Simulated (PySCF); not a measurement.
## Electronic structure of C4H8OSi (SMILES C=C1COC[SiH2]1) in real space

Input file:

```
{"job": {"kind": "nmr", "xc": "PBE0", "basis": "pcSseg-1"}, "charge": 0, "multiplicity": 1}
C      1.977705     0.905066     0.056617
C      0.763392     0.379717     0.037151
C     -0.498696     1.200460    -0.089557
O     -1.604426     0.495489     0.420639
C     -1.605170    -0.849085    -0.042472
Si     0.212087    -1.422284     0.153667
H      2.856400     0.287462     0.137124
H      2.147911     1.969515    -0.010722
H     -0.444832     2.139202     0.465845
H     -0.659999     1.433469    -1.157201
H     -2.335321    -1.378391     0.566887
H     -1.949004    -0.883435    -1.086428
H      0.666784    -2.263432    -0.954052
H      0.472490    -2.014225     1.465400
```

Run with:

```sh
OMP_NUM_THREADS=1 python probes_run.py task.json out
```

Geometry: GFN2-xTB.

Computed with PBE0/pcSseg-1, SCF density, gas phase, non-relativistic (PySCF 2.14.0).

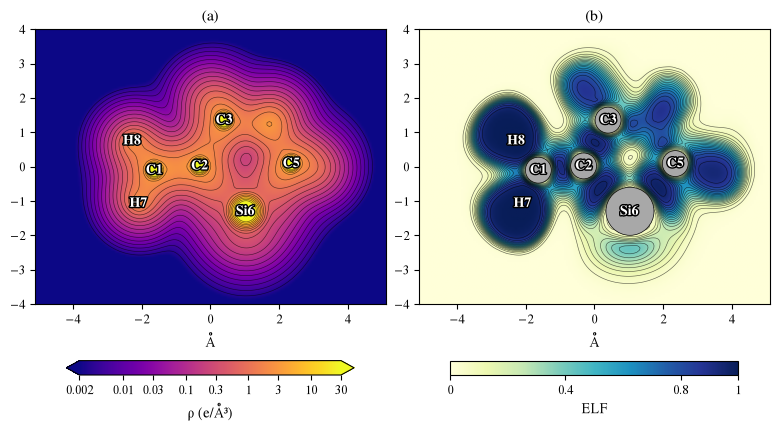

Figure 1. (a) total electron density; (b) electron localisation function on the plane of atoms C1, C2 and Si6. Grey discs cover the atomic cores in the ELF map.

Read the bonding off the picture.

Answer. Atoms in the plane: C, Si and H.
C–C (1.32 Å): ρ is about 2.3 e/Å³ halfway; the ELF peaks at about 0.95 between the atoms (a short, multiple covalent bond).
C–Si (1.89 Å): the density is about 0.92 e/Å³ at the midpoint; the ELF peaks at about 0.95 between the atoms: a covalent bond.
C–H (1.08 Å): ρ at the midpoint is about 2 e/Å³; the ELF climbs to about 1 towards the hydrogen, as it does in any bond to H; a covalent bond by its length.
C–C (1.51 Å): the density is about 1.7 e/Å³ at the midpoint; the ELF peaks at about 0.95 between the atoms: localised, covalent bonding.
The ELF also peaks beside O4, away from the bonds: lone-pair regions.

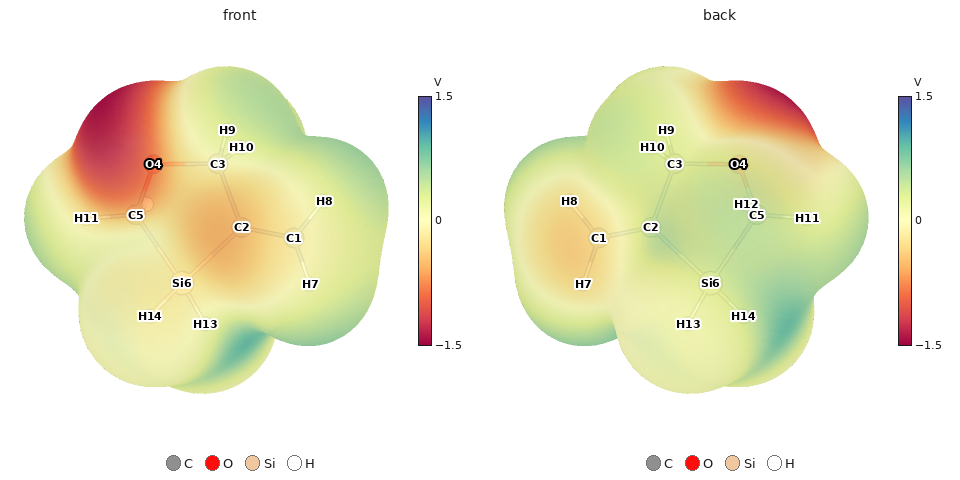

Figure 2. The molecular electrostatic potential painted on the density surface at 0.001 e/bohr³, seen from the front and from behind; red is negative and blue positive.

Where is the surface potential most negative and most positive?

Answer. The most negative region (about −1.4 V, or −32 kcal/mol for a unit charge) lies over O4, the most positive (about +0.9 V, or +21 kcal/mol for a unit charge) over Si6. O4 is a likely acceptor of a hydrogen bond.

The PBE0/pcSseg-1 NMR shielding run behind this (14 atoms in its input) took 39 s (wall time) on one thread of Arm Neoverse N1, with a peak memory of 0.71 GiB. The host was shared, so the time is rough.
